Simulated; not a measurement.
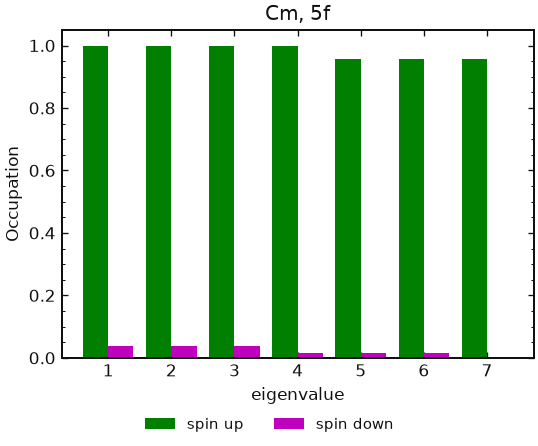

Eigenvalues of the local occupation matrix of the f shell (Löwdin-orthogonalised atomic projectors).

System: RaCmO₃, space group Pm-3m (No. 221), 5 atoms in the cell, perovskite type.

```xyz
5
Lattice="4.8456 0.0000 0.0000 0.0000 4.8456 0.0000 0.0000 0.0000 4.8456" Properties=species:S:1:pos:R:3 pbc="T T T"
Ra    0.0000    0.0000    0.0000
Cm    2.4228    2.4228    2.4228
O     0.0000    2.4228    2.4228
O     2.4228    2.4228    0.0000
O     2.4228    0.0000    2.4228
```

Computed with an electronic-structure code: DFT PBE+U, scalar-relativistic, plane waves, PAW, Ueff = 3.5 eV on Cm f, spin-polarised, 3×3×3 k mesh, 600 eV cutoff, Gaussian smearing of 0.05 eV.

### How many states of the shell are filled, counting eigenvalues over 0.6?

Counting eigenvalues over 0.6 as filled, Cm has 7 filled f states (f⁷), 7 up and 0 down; the eigenvalues sum to 7.0. The small eigenvalues come from mixing with neighbours' orbitals.

The run may have settled in a state above the lowest, so this need not be the ground state. Start of the run: from atoms. Such runs often end in metastable states, so this need not be the lowest one. The k mesh is coarse for this system. The cell is at −14 GPa in this functional. Spin-orbit coupling is left out, which matters for Cm and Ra.

Run time: the PBE+U single point behind this (5 atoms in its input) took 3 s of wall time on 4 threads of Arm Neoverse V1, with a peak memory of 0.73 GiB. The command was `dft run input.yaml --threads 4 --pin off --max-ram 6144MiB --backend cpu --events-out ev --progress --plain --runs-dir out`. The host was shared with other jobs. The program was a development build.
